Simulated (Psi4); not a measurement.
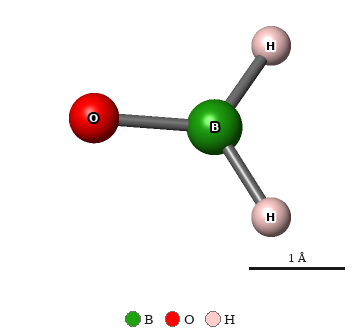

The input geometry (ball-and-stick view, seen at a tilt). Bond lengths as drawn: B–H 1.21 Å and B–O 1.28 Å.

**BH$_{2}$O: molecular dynamics (part 1 of 2)**

The run: molecular dynamics of BH$_{2}$O, multiplicity 2, SMILES B[O]. Method and program: CAM-B3LYP/6-31G*, UKS (Psi4 1.11).

The geometry comes from this level: PBE0-D4/def2-TZVP.

Input (bh2o_ase.py)
```python
import numpy as np
from ase.calculators.psi4 import Psi4
from ase import Atoms
from ase import units
from ase.md.velocitydistribution import MaxwellBoltzmannDistribution, Stationary
from ase.md.verlet import VelocityVerlet

mol = Atoms(['B', 'O', 'H', 'H'], positions=[
    [-0.001100, -0.010300, -0.015100],
    [1.025300, -0.340800, 0.676900],
    [-1.052600, -0.587700, 0.151600],
    [0.083900, 0.878500, -0.833600],
])
calc = Psi4(atoms=mol, method='cam-b3lyp', basis='6-31G*', memory='1600MB', num_threads=1, charge=0, multiplicity=2, label='psi4-calc', reference='uks')
mol.calc = calc

MaxwellBoltzmannDistribution(mol, temperature_K=100.0, rng=np.random.default_rng(794))
Stationary(mol)
dyn = VelocityVerlet(mol, 0.5 * units.fs)
def show():
    ep, ek = mol.get_potential_energy(), mol.get_kinetic_energy()
    print(f'step {dyn.nsteps:3d}  Epot {ep:14.6f}  Ekin {ek:9.6f}  Etot {ep + ek:14.6f} eV  T {mol.get_temperature():7.1f} K')
dyn.attach(show)
dyn.run(40)
```

Run on 1 thread of Intel Xeon (Sapphire Rapids), 192 GiB of memory available, shared host.

Launched with:
```bash
python bh2o_ase.py
```

Output
```
gradient() will perform analytic gradient computation.

   => Loading Basis Set <=

    Name: 6-31G*
    Role: ORBITAL
    Keyword: BASIS

         ---------------------------------------------------------
                                   SCF
                              UKS Reference
                        1 Threads,   1525 MiB Core
         ---------------------------------------------------------

  ==> Geometry <==

    Molecular point group: c1
    Full point group: C1

    Geometry (in Angstrom), charge = 0, multiplicity = 2:

       Center              X                  Y                   Z               Mass
    ------------   -----------------  -----------------  -----------------  -----------------
         B           -0.521027695233     0.160084132534    -0.376125211117    11.009305360000
         O            0.481730548323    -0.149388061956     0.357205314765    15.994914619570
         H           -1.555031131965    -0.446012533099    -0.377134252675     1.007825032230
         H           -0.398766332146     1.068178264005    -1.183246922872     1.007825032230

  Running in c1 symmetry.

  Rotational constants: A =      7.80935  B =      1.18017  C =      1.02556 [cm^-1]
  Rotational constants: A = 234118.39466  B =  35380.47955  C =  30745.63569 [MHz]
  Nuclear repulsion =   25.068111720792221

  Charge       = 0
  Multiplicity = 2
  Electrons    = 15
  Nalpha       = 8
  Nbeta        = 7

  ==> Algorithm <==

  SCF Algorithm Type is DF.
  DIIS enabled.
  MOM disabled.
  Fractional occupation disabled.
  Guess Type is SAD.
  Energy threshold   = 1.00e-08
  Density threshold  = 1.00e-08
  Integral threshold = 1.00e-12

  ==> Primary Basis <==

  Basis Set: 6-31G*
    Blend: 6-31G*
    Number of shells: 16
    Number of basis functions: 34
    Number of Cartesian functions: 34
    Spherical Harmonics?: false
    Max angular momentum: 2

  ==> DFT Potential <==

   => LibXC <=

    Version 7.1.2

   => Composite Functional: CAM-B3LYP <=

    CAM-B3LYP Hyb-GGA Exchange-Correlation Functional

    Deriv               =              1
    GGA                 =           TRUE
    Meta                =          FALSE

    Exchange Hybrid     =           TRUE
    MP2 Hybrid          =          FALSE

   => Exchange Functionals <=

    0.3500         Becke 88 [omega = 0.3300]
    0.4600   Short-range recipe for B88 functional - erf [omega = 0.3300]

   => Exact (HF) Exchange <=

    0.4600            HF,LR [omega = 0.3300]
    0.1900               HF

   => Correlation Functionals <=

    0.1900   Vosko, Wilk & Nusair (VWN5)
    0.8100   Lee, Yang & Parr

   => LibXC Density Thresholds  <==

    XC_HYB_GGA_XC_CAM_B3LYP:  1.00E-14

   => Molecular Quadrature <=

    Radial Scheme          =       TREUTLER
    Pruning Scheme         =           NONE
    Nuclear Scheme         =       TREUTLER

    Blocking Scheme        =         OCTREE
    BS radius alpha        =              1
    Pruning alpha          =              1
    Radial Points          =             75
    Spherical Points       =            302
    Total Points           =          86830
    Total Blocks           =            698
    Max Points             =            256
    Max Functions          =             34
    Weights Tolerance      =       1.00E-15

   => Loading Basis Set <=

    Name: (6-31G* AUX)
    Role: JKFIT
    Keyword: DF_BASIS_SCF

  ==> Integral Setup <==

  DFHelper Memory: AOs need 0.006 GiB; user supplied 1.036 GiB.
  SCF_SUBTYPE=INCORE selected. In-core MEM_DF algorithm will be used.
  Using in-core AOs.

  ==> MemDFJK: Density-Fitted J/K Matrices <==

    J tasked:                   Yes
    K tasked:                   Yes
    wK tasked:                  Yes
    Omega:                3.300E-01
    Memory [MiB]:              1060
    Algorithm:                 Core
    Schwarz Cutoff:           1E-12
    Mask sparsity (%):       0.0000
    Fitting Condition:        1E-10

   => Auxiliary Basis Set <=

  Basis Set: (6-31G* AUX)
    Blend: CC-PVDZ-JKFIT
    Number of shells: 66
    Number of basis functions: 212
    Number of Cartesian functions: 212
    Spherical Harmonics?: false
    Max angular momentum: 3

  Cached 100.0% of DFT collocation blocks in 0.082 [GiB].

  Minimum eigenvalue in the overlap matrix is 1.2226000055E-02.
  Reciprocal condition number of the overlap matrix is 2.1559765201E-03.
    Using symmetric orthogonalization.

  ==> Pre-Iterations <==

  SCF Guess: Superposition of Atomic Densities via on-the-fly atomic UHF (no occupation information).

   -------------------------
    Irrep   Nso     Nmo
   -------------------------
     A         34      34
   -------------------------
    Total      34      34
   -------------------------

  ==> Iterations <==

                           Total Energy        Delta E     RMS |[F,P]|

   @DF-UKS iter SAD:  -100.47681997121343   -1.00477e+02   0.00000e+00
   @DF-UKS iter   1:  -101.05837084063346   -5.81551e-01   1.58198e-02 DIIS/ADIIS
   @DF-UKS iter   2:  -100.80674286802206    2.51628e-01   2.83439e-02 DIIS/ADIIS
   @DF-UKS iter   3:  -101.19015506548153   -3.83412e-01   2.39323e-03 DIIS/ADIIS
   @DF-UKS iter   4:  -101.19440087475475   -4.24581e-03   1.06651e-03 DIIS/ADIIS
   @DF-UKS iter   5:  -101.19579346494098   -1.39259e-03   3.78647e-04 DIIS/ADIIS
   @DF-UKS iter   6:  -101.19618868244481   -3.95218e-04   8.04282e-05 DIIS
   @DF-UKS iter   7:  -101.19621333788182   -2.46554e-05   3.81134e-05 DIIS
   @DF-UKS iter   8:  -101.19621609118767   -2.75331e-06   9.75739e-06 DIIS
   @DF-UKS iter   9:  -101.19621617660997   -8.54223e-08   1.67946e-06 DIIS
   @DF-UKS iter  10:  -101.19621618130020   -4.69024e-09   4.80753e-07 DIIS
   @DF-UKS iter  11:  -101.19621618220361   -9.03412e-10   2.07526e-07 DIIS
   @DF-UKS iter  12:  -101.19621618244351   -2.39893e-10   6.78741e-08 DIIS
   @DF-UKS iter  13:  -101.19621618245722   -1.37135e-11   1.77791e-08 DIIS
   @DF-UKS iter  14:  -101.19621618245850   -1.27898e-12   8.24020e-09 DIIS
  Energy and wave function converged.

  ==> Post-Iterations <==

   Electrons on quadrature grid:
      Nalpha   =    7.9999996480 ; deviation = -3.520e-07
      Nbeta    =    7.0000002068 ; deviation = 2.068e-07
      Ntotal   =   14.9999998547 ; deviation = -1.453e-07

   @Spin Contamination Metric:   8.725033183E-03
   @S^2 Expected:                7.500000000E-01
   @S^2 Observed:                7.587250332E-01
   @S   Expected:                5.000000000E-01
   @S   Observed:                5.000000000E-01

    Orbital Energies [Eh]
    ---------------------

    Alpha Occupied:

       1A    -19.292016     2A     -6.851605     3A     -1.109256
       4A     -0.588344     5A     -0.536781     6A     -0.496954
       7A     -0.455422     8A     -0.385896

    Alpha Virtual:

       9A      0.048416    10A      0.198839    11A      0.207138
      12A      0.288496    13A      0.438715    14A      0.475884
      15A      0.483607    16A      0.724090    17A      0.885108
      18A      0.904783    19A      0.945616    20A      1.004361
      21A      1.098803    22A      1.268961    23A      1.351368
      24A      1.360292    25A      1.548965    26A      1.691108
      27A      1.880279    28A      1.910671    29A      2.004211
      30A      2.400417    31A      2.456062    32A      2.934402
      33A      3.471498    34A      3.725266

    Beta Occupied:

       1A    -19.271112     2A     -6.853338     3A     -1.055005
       4A     -0.564124     5A     -0.473361     6A     -0.453676
       7A     -0.433473

    Beta Virtual:

       8A     -0.112608     9A      0.051078    10A      0.203096
      11A      0.218193    12A      0.314689    13A      0.444260
      14A      0.473024    15A      0.488013    16A      0.730880
      17A      0.897753    18A      0.928360    19A      0.965328
      20A      1.019710    21A      1.162800    22A      1.269340
      23A      1.359216    24A      1.367632    25A      1.562135
      26A      1.720506    27A      1.927779    28A      1.937734
      29A      2.028196    30A      2.406740    31A      2.489628
      32A      2.951133    33A      3.472108    34A      3.756136

    Final Occupation by Irrep:
              A
    DOCC [     7 ]
    SOCC [     1 ]
    NA   [     8 ]
    NB   [     7 ]

  @DF-UKS Final Energy:  -101.19621618245850

   => Energetics <=

    Nuclear Repulsion Energy =             25.0681117207922206
    One-Electron Energy =                -187.0859284032343339
    Two-Electron Energy =                  70.5040657887292070
    DFT Exchange-Correlation Energy =      -9.6824652887455898
    Empirical Dispersion Energy =           0.0000000000000000
    VV10 Nonlocal Energy =                  0.0000000000000000
    Total Energy =                       -101.1962161824584996

  UHF NO Occupations:
  HONO-2 :    6  A 1.9990090
  HONO-1 :    7  A 1.9976750
  HONO-0 :    8  A 1.0000000
  LUNO+0 :    9  A 0.0023250
  LUNO+1 :   10  A 0.0009910
  LUNO+2 :   11  A 0.0006116
  LUNO+3 :   12  A 0.0003524

Computation Completed

Properties will be evaluated at   0.000000,   0.000000,   0.000000 [a0]

Properties computed using the SCF density matrix

 Multipole Moments:

 ------------------------------------------------------------------------------------
     Multipole            Electronic (a.u.)      Nuclear  (a.u.)        Total (a.u.)
 ------------------------------------------------------------------------------------

 L = 1.  Multiply by 2.5417464519 to convert [e a0] to [Debye]
 Dipole X            :          0.9202468           -1.3324299           -0.4121832
 Dipole Y            :         -0.3034263            0.4298785            0.1264522
 Dipole Z            :          0.8179838           -1.1023995           -0.2844158
 Magnitude           :                                                    0.5165050

 ------------------------------------------------------------------------------------

	total time  =          3 seconds =       0.05 minutes

         ------------------------------------------------------------
                                   SCF GRAD
         ------------------------------------------------------------

  ==> Geometry <==

    Molecular point group: c1
    Full point group: C1

    Geometry (in Angstrom), charge = 0, multiplicity = 2:

       Center              X                  Y                   Z               Mass
    ------------   -----------------  -----------------  -----------------  -----------------
         B           -0.521027695233     0.160084132534    -0.376125211117    11.009305360000
         O            0.481730548323    -0.149388061956     0.357205314765    15.994914619570
         H           -1.555031131965    -0.446012533099    -0.377134252675     1.007825032230
         H           -0.398766332146     1.068178264005    -1.183246922872     1.007825032230

  Nuclear repulsion =   25.068111720792221

  ==> Basis Set <==

  Basis Set: 6-31G*
    Blend: 6-31G*
    Number of shells: 16
    Number of basis functions: 34
    Number of Cartesian functions: 34
    Spherical Harmonics?: false
    Max angular momentum: 2

  ==> DFJKGrad: Density-Fitted SCF Gradients <==

    Gradient:                    1
    J tasked:                  Yes
    K tasked:                  Yes
    wK tasked:                 Yes
    Omega:               3.300E-01
    Integrals threads:           1
    Memory [MiB]:             1144
    Schwarz Cutoff:          1E-12
    Fitting Condition:       1E-10

   => Auxiliary Basis Set <=

  Basis Set: (6-31G* AUX)
    Blend: CC-PVDZ-JKFIT
    Number of shells: 66
    Number of basis functions: 212
    Number of Cartesian functions: 212
    Spherical Harmonics?: false
    Max angular momentum: 3

  ==> DFT Potential <==

   => LibXC <=

    Version 7.1.2

   => Composite Functional: CAM-B3LYP <=

    CAM-B3LYP Hyb-GGA Exchange-Correlation Functional

    Deriv               =              1
    GGA                 =           TRUE
    Meta                =          FALSE

    Exchange Hybrid     =           TRUE
    MP2 Hybrid          =          FALSE

   => Exchange Functionals <=

    0.3500         Becke 88 [omega = 0.3300]
    0.4600   Short-range recipe for B88 functional - erf [omega = 0.3300]

   => Exact (HF) Exchange <=

    0.4600            HF,LR [omega = 0.3300]
    0.1900               HF

   => Correlation Functionals <=

    0.1900   Vosko, Wilk & Nusair (VWN5)
    0.8100   Lee, Yang & Parr

   => LibXC Density Thresholds  <==

    XC_HYB_GGA_XC_CAM_B3LYP:  1.00E-14

   => Molecular Quadrature <=

    Radial Scheme          =       TREUTLER
    Pruning Scheme         =           NONE
    Nuclear Scheme         =       TREUTLER

    Blocking Scheme        =         OCTREE
    BS radius alpha        =              1
    Pruning alpha          =              1
    Radial Points          =             75
    Spherical Points       =            302
    Total Points           =          86830
    Total Blocks           =            698
    Max Points             =            256
    Max Functions          =             34
    Weights Tolerance      =       1.00E-15

  -Total Gradient:
     Atom            X                  Y                   Z
    ------   -----------------  -----------------  -----------------
       1       -0.001072172485    -0.004227324581     0.011123841179
       2       -0.000839387359     0.000501283368    -0.003276342779
       3        0.002480266854     0.002363214499    -0.003549018876
       4       -0.000584598073     0.001370834737    -0.004305401851

	total time  =          0 seconds =       0.00 minutes
```

Standard output
```
Memory set to   1.490 GiB by Python driver.
  Threads set to 1 by Python driver.

  Memory set to   1.490 GiB by Python driver.
  Threads set to 1 by Python driver.
step   0  Epot   -2753.701423  Ekin  0.060982  Etot   -2753.640440 eV  T   117.9 K
step   1  Epot   -2753.701070  Ekin  0.060632  Etot   -2753.640437 eV  T   117.3 K
step   2  Epot   -2753.698714  Ekin  0.058302  Etot   -2753.640412 eV  T   112.8 K
step   3  Epot   -2753.694771  Ekin  0.054403  Etot   -2753.640368 eV  T   105.2 K
step   4  Epot   -2753.689939  Ekin  0.049623  Etot   -2753.640316 eV  T    96.0 K
step   5  Epot   -2753.685037  Ekin  0.044768  Etot   -2753.640269 eV  T    86.6 K
step   6  Epot   -2753.680801  Ekin  0.040560  Etot   -2753.640240 eV  T    78.4 K
step   7  Epot   -2753.677685  Ekin  0.037449  Etot   -2753.640236 eV  T    72.4 K
step   8  Epot   -2753.675755  Ekin  0.035497  Etot   -2753.640258 eV  T    68.7 K
step   9  Epot   -2753.674686  Ekin  0.034390  Etot   -2753.640295 eV  T    66.5 K
step  10  Epot   -2753.673895  Ekin  0.033558  Etot   -2753.640337 eV  T    64.9 K
step  11  Epot   -2753.672740  Ekin  0.032373  Etot   -2753.640368 eV  T    62.6 K
step  12  Epot   -2753.670724  Ekin  0.030344  Etot   -2753.640380 eV  T    58.7 K
step  13  Epot   -2753.667638  Ekin  0.027267  Etot   -2753.640371 eV  T    52.7 K
step  14  Epot   -2753.663617  Ekin  0.023276  Etot   -2753.640342 eV  T    45.0 K
step  15  Epot   -2753.659103  Ekin  0.018803  Etot   -2753.640300 eV  T    36.4 K
step  16  Epot   -2753.654732  Ekin  0.014476  Etot   -2753.640256 eV  T    28.0 K
step  17  Epot   -2753.651194  Ekin  0.010976  Etot   -2753.640218 eV  T    21.2 K
step  18  Epot   -2753.649089  Ekin  0.008896  Etot   -2753.640193 eV  T    17.2 K
step  19  Epot   -2753.648807  Ekin  0.008623  Etot   -2753.640185 eV  T    16.7 K
step  20  Epot   -2753.650466  Ekin  0.010271  Etot   -2753.640196 eV  T    19.9 K
step  21  Epot   -2753.653888  Ekin  0.013666  Etot   -2753.640223 eV  T    26.4 K
step  22  Epot   -2753.658639  Ekin  0.018378  Etot   -2753.640261 eV  T    35.5 K
step  23  Epot   -2753.664103  Ekin  0.023798  Etot   -2753.640305 eV  T    46.0 K
step  24  Epot   -2753.669589  Ekin  0.029244  Etot   -2753.640346 eV  T    56.6 K
step  25  Epot   -2753.674453  Ekin  0.034077  Etot   -2753.640376 eV  T    65.9 K
step  26  Epot   -2753.678210  Ekin  0.037819  Etot   -2753.640391 eV  T    73.1 K
step  27  Epot   -2753.680631  Ekin  0.040245  Etot   -2753.640386 eV  T    77.8 K
step  28  Epot   -2753.681793  Ekin  0.041430  Etot   -2753.640363 eV  T    80.1 K
step  29  Epot   -2753.682062  Ekin  0.041736  Etot   -2753.640326 eV  T    80.7 K
step  30  Epot   -2753.682009  Ekin  0.041723  Etot   -2753.640286 eV  T    80.7 K
step  31  Epot   -2753.682250  Ekin  0.041995  Etot   -2753.640254 eV  T    81.2 K
step  32  Epot   -2753.683266  Ekin  0.043025  Etot   -2753.640241 eV  T    83.2 K
step  33  Epot   -2753.685249  Ekin  0.044998  Etot   -2753.640251 eV  T    87.0 K
step  34  Epot   -2753.688021  Ekin  0.047737  Etot   -2753.640283 eV  T    92.3 K
step  35  Epot   -2753.691072  Ekin  0.050744  Etot   -2753.640327 eV  T    98.1 K
step  36  Epot   -2753.693698  Ekin  0.053327  Etot   -2753.640372 eV  T   103.1 K
step  37  Epot   -2753.695196  Ekin  0.054792  Etot   -2753.640404 eV  T   106.0 K
step  38  Epot   -2753.695046  Ekin  0.054629  Etot   -2753.640417 eV  T   105.7 K
step  39  Epot   -2753.693036  Ekin  0.052628  Etot   -2753.640408 eV  T   101.8 K
step  40  Epot   -2753.689303  Ekin  0.048923  Etot   -2753.640380 eV  T    94.6 K
```

Cost: the Psi4 run behind this (4 atoms in its input) took 2.6 min of wall time on one thread of Intel Xeon Platinum 8488C (Sapphire Rapids). The machine was shared with other jobs, which can slow a run.
